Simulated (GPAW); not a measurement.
# Screening of a field by 1T-BiSI monolayer, part 2 of 2

How does 1T-BiSI monolayer screen a perpendicular field?

GPAW 26.7.0; GPAW, PAW setups; layer in a repeated cell with vacuum, relaxation of atoms and in-plane cell (the session's first sound run).

So far. Step 5 (Field on): The dipole is now -0.0806 e Å, against -0.035 in the run without a field.

### Step 8. Field on

Level of this step: GPAW, PAW setups; slab in vacuum (GPAW).

File run.py:

```python
import json
import numpy as np
from ase import Atoms
from gpaw import GPAW, PW
from gpaw.external import ConstantElectricField

slab = Atoms(
    ['I', 'Bi', 'S'],
    positions=[
        [2.09468, 1.20936, 8.00000],
        [-0.00000, -0.00000, 10.18494],
        [-0.00000, 2.41872, 11.52005]],
    cell=[[4.18935, -0.0, 0.0], [-2.09468, 3.62808, 0.0], [0.0, 0.0, 19.52]],
    pbc=[True, True, False])

slab.calc = GPAW(mode=PW(400), xc='PBE', kpts={'size': (9, 9, 1), 'gamma': True},
                 occupations={'name': 'fermi-dirac', 'width': 0.05}, nbands='160%',
                 convergence={'density': 1e-05}, maxiter=200,
                 poissonsolver={'dipolelayer': 'xy'},
                 external=ConstantElectricField(0.1, [0, 0, 1]),
                 symmetry={'tolerance': 1e-3}, txt='slab.txt')
result = {}
energy = slab.get_potential_energy()
fermi = slab.calc.get_fermi_level()
v = slab.calc.get_electrostatic_potential().mean((0, 1)) - fermi
n = slab.calc.get_pseudo_density().mean((0, 1))
L = slab.cell[2, 2]
z = np.arange(len(v)) * L / len(v)
low, high = slab.positions[:, 2].min(), slab.positions[:, 2].max()
below, above = np.interp([low - 5.8, high + 5.8], z, v)
slopes = [np.interp(x, z, np.gradient(v, z)) for x in (low - 5.8, high + 5.8)]
eps = np.array([[slab.calc.get_eigenvalues(k, s) for k in range(len(slab.calc.get_ibz_k_points()))]
                for s in range(slab.calc.get_number_of_spins())]) - fermi
top, bottom = eps[eps < 0].max(), eps[eps > 0].min()
dipole = slab.get_dipole_moment()[2]
print(f'energy {energy:.4f} eV, Fermi level {fermi:.4f} eV, dipole {dipole:.5f} e A')
print(f'potential 5.8 A off the faces, from the Fermi level: lower {below:.4f} eV, upper {above:.4f} eV')
print(f'slope of the potential there: lower {slopes[0]:.5f}, upper {slopes[1]:.5f} eV/A')
print(f'nearest levels on the mesh: {top:.4f} and {bottom:.4f} eV')
print('magnetic moment', round(slab.get_magnetic_moment(), 3))
result.update(energy=energy, fermi=fermi, dipole=dipole, below=below, above=above, slopes=slopes, edges=[top, bottom],
              z=z.tolist(), v=v.tolist(), n=n.tolist(), positions=slab.positions.tolist(),
              forces=slab.get_forces(apply_constraint=False).tolist(), moments=slab.get_magnetic_moments().tolist())
json.dump(result, open('result.json', 'w'))
```

On the command line:

```bash
OMP_NUM_THREADS=1 OPENBLAS_NUM_THREADS=1 python run.py
```

Output:

```text
energy -11.4143 eV, Fermi level -2.0413 eV, dipole 0.01099 e A
potential 5.8 A off the faces, from the Fermi level: lower 5.3996 eV, upper 5.2688 eV
slope of the potential there: lower -0.00007, upper 0.00001 eV/A
nearest levels on the mesh: -1.0086 and 0.9150 eV
magnetic moment 0.0
```

Wall time 42 s (1 thread of Intel Xeon Platinum 8488C (Sapphire Rapids), shared host); peak memory 0.34 GiB.

The dipole is now 0.0110 e Å, against -0.035 in the run without a field.

### Step 9. In a field

Edit run.py of step 8 so:

```diff
@@ -19,3 +19,3 @@
                  poissonsolver={'dipolelayer': 'xy'},
-                 external=ConstantElectricField(0.1, [0, 0, 1]),
+                 external=ConstantElectricField(0.2, [0, 0, 1]),
                  symmetry={'tolerance': 1e-3}, txt='slab.txt')
```

Output:

```text
energy -11.4177 eV, Fermi level -2.0493 eV, dipole 0.05678 e A
potential 5.8 A off the faces, from the Fermi level: lower 5.6843 eV, upper 5.0084 eV
slope of the potential there: lower -0.00020, upper -0.00012 eV/A
nearest levels on the mesh: -1.0036 and 0.9102 eV
magnetic moment 0.0
```

It took 44 s on 1 thread; peak memory 0.34 GiB.

The dipole is now 0.0568 e Å, against -0.035 in the run without a field.

### Step 10. In a field

Edit run.py of step 9 so:

```diff
@@ -19,3 +19,3 @@
                  poissonsolver={'dipolelayer': 'xy'},
-                 external=ConstantElectricField(0.2, [0, 0, 1]),
+                 external=ConstantElectricField(0.3, [0, 0, 1]),
                  symmetry={'tolerance': 1e-3}, txt='slab.txt')
```

Output:

```text
energy -11.4257 eV, Fermi level -2.0548 eV, dipole 0.10260 e A
potential 5.8 A off the faces, from the Fermi level: lower 5.9673 eV, upper 4.7460 eV
slope of the potential there: lower -0.00034, upper -0.00025 eV/A
nearest levels on the mesh: -1.0017 and 0.9020 eV
magnetic moment 0.0
```

It took 42 s on 1 thread; peak memory 0.34 GiB.

The dipole is now 0.103 e Å, against -0.035 in the run without a field.

### Step 11. The series

The members are put on one axis.

This step: induced dipole against applied field (GPAW 26.7.0).

Dipole along the normal against field:

```csv
field (V/Å),dipole along the normal (e·Å)
-0.200,-0.126
-0.100,-0.0806
-0.050,-0.0577
0.000,-0.0347
0.050,-0.0119
0.100,0.0110
0.200,0.0568
0.300,0.103
```

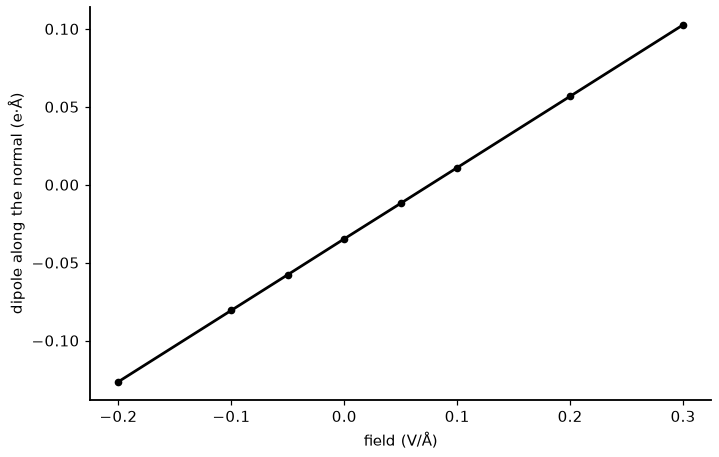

Dipole along the normal against field.

### Step 12. Results

```yaml
work_function_upper_and_lower_face_fermi_level_placed_in_the_gap_by_the_smearing: 5.524 and 5.109 eV
ionisation_energy_from_the_upper_face_highest_filled_level_on_the_mesh: 6.54 eV
electron_affinity_from_the_upper_face_lowest_empty_kohn_sham_level_on_the_mesh: 4.61 eV
dipole_along_the_normal: -0.0347 e Å
induced_dipole_per_field: 0.458 e Å per V/Å
out_of_plane_polarisability_per_area_alpha_eps_0_a: 5.45 Å
```

In words: The field induces 0.458 e Å per V/Å, a polarisable thickness α/(ε0 A) of 5.45 Å beside 3.52 Å between the outermost nuclei. A perfect conductor would give the distance between its two image planes; a dielectric of thickness t gives t(1 - 1/ε). The two faces differ by 0.41 eV, the step that the slab's dipole makes (e p/(ε0 A) gives 0.41 eV), so the dipole layer is needed. The levels nearest the Fermi level on the mesh lie 1.93 eV apart, so the slab is gapped there: the smearing puts the Fermi level inside the gap, and from either face the ionisation energy is the work function plus 1.0 eV. Both are Kohn-Sham levels on the mesh, and semilocal gaps are too small, so the affinity tends to come out too large and the ionisation energy too small. The induced dipole is linear in the field over this range. With elements this heavy, spin-orbit coupling can move band edges by tenths of an eV. The relaxation of atoms and cell ran in a fully periodic cell without the dipole layer, so the atoms of this polar layer felt a small spurious field. The layer's cell and atoms come from the relaxation; spin-orbit coupling and temperature are left out.

[Logs are printed without paths, hosts, clocks, repeated set-up lines and the standing remarks that a program may print on its own settings, such as how far it seeks lower states.]

[Hosts, paths, dates, database ids (printed as entryN), source tags and the programs' standing remarks are cut or masked in the printed files.]
